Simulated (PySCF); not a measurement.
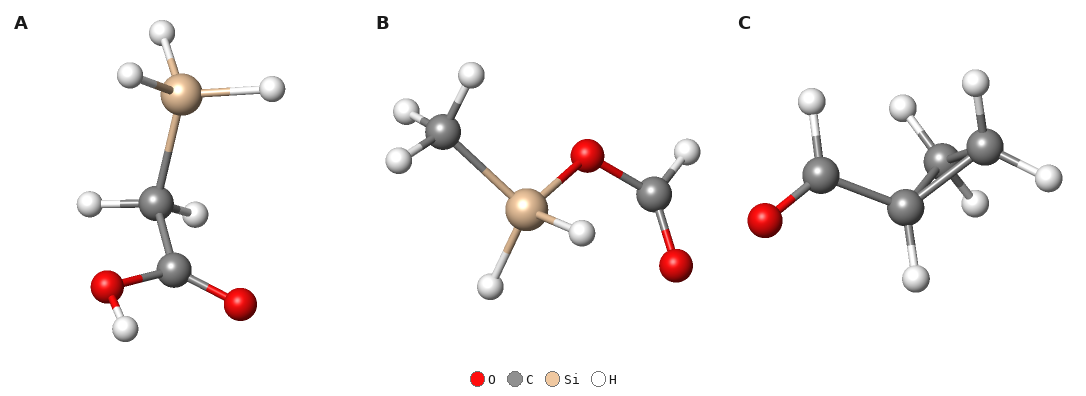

Source: calculation with PySCF.

**Which panel belongs to which SMILES?**
(1) O=C(O)C[SiH3]
(2) C[SiH2]OC=O
(3) O=CC1CC1

A is (1), B is (2), C is (3).

Run times: 3 timed runs behind this (inputs of 11 atoms) took 20 to 30 s of wall time each, on one thread (processor not recorded).
